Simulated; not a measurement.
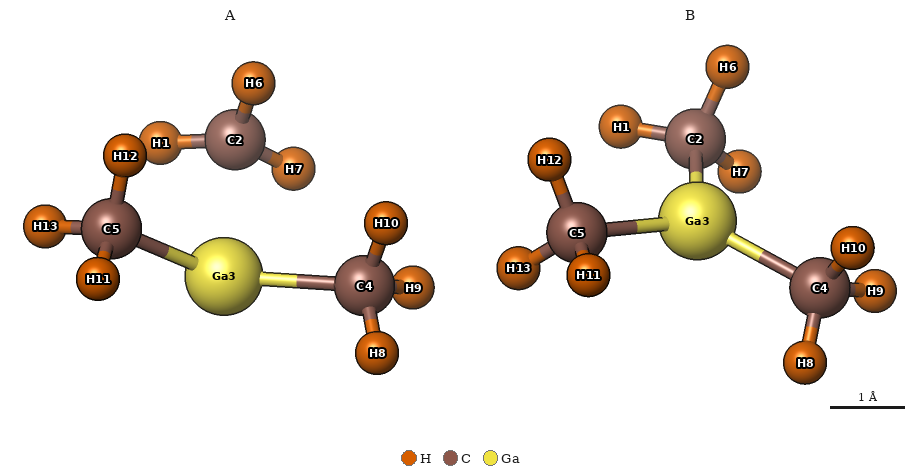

Two geometries of C3H9Ga, drawn at one scale. One is the start of a relaxation, the other its converged end. The picture is a ball-and-stick view, seen from a free direction.

Computed with an electronic-structure code, RKS PBE0-D4/def2-TZVP. Set-up: force threshold 0.005 eV/Å; at most 200 steps.

Q: Which geometry has the lower energy?

A: Structure B is the relaxed one. After 22 accepted moves (27 points after the start) the energy has fallen by 1.889 eV. Largest force component: 3.3 eV/Å at the start, 0.001 eV/Å at the end. The line search rejected the trial steps at points 10, 12, 13, 16, 19 of the run, counted from 0. The forces were under the threshold at step 7 (counted from 0), but the run went on from there. The largest move after the best rigid fit is that of Ga3, 0.78 Å. Largest moves by element: Ga 0.78 Å, H 0.61 Å, C 0.12 Å. Near-neighbour distances that change, for instance: C2–Ga3 2.442 → 1.976 Å, C2–H6 1.084 → 1.095 Å, C2–H7 1.082 → 1.092 Å, Ga3–C5 1.968 → 1.976 Å. New bonds form, among them: C2–Ga3 (2.44 → 1.98 Å). Among the angles between lasting bonds that change: H6–C2–H7 118.3° → 106.9°, H1–C2–H6 118.6° → 107.5°, H1–C2–H7 118.1° → 108.9°. Among other motions, groups turn about Ga3–C5 by about 70°, Ga3–C4 by about 40°. The run took about 28 s of wall time on a shared GPU.

Hardware used: one NVIDIA H100 GPU, with 4 threads of AMD EPYC 7R13. The host and GPU were shared with other jobs. The program was a development build.
